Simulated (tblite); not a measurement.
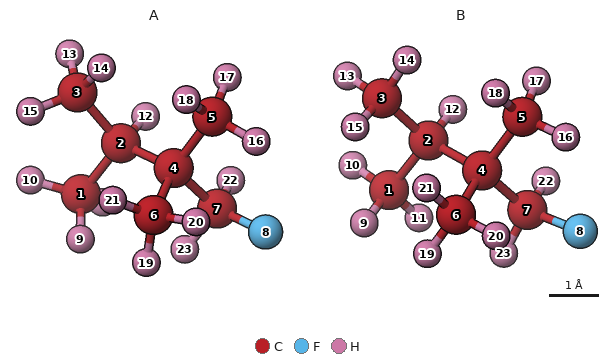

Two geometries of C7H15F, drawn at one scale. One is the start of a relaxation, the other its converged end. The picture is a ball-and-stick view, seen at a tilt.

Theory: tblite 0.8.0, GFN2-xTB geometry optimisation, gas phase. 

> Which one is relaxed?

Structure B is the relaxed one. Over 76 geometry steps the energy falls by 78.3 kJ/mol. H13 moves most after the best rigid fit: 0.79 Å. Largest moves by element: H 0.79 Å, C 0.19 Å, F 0.18 Å. Among the contacts that change: C2–C4 1.487 → 1.552 Å, C7–H23 1.139 → 1.093 Å, C1–H11 1.120 → 1.086 Å, C2–H12 1.120 → 1.097 Å. Bond angles that change, for instance: F8–C7–H22 116.9° → 106.4°, C4–C7–H23 104.8° → 111.8°, F8–C7–H23 110.9° → 105.7°. Among other motions, groups turn about C1–C2 by about 35°, C2–C3 by about 35°. The run took 0.55 s on 1 thread of Arm Neoverse V1 (shared host).
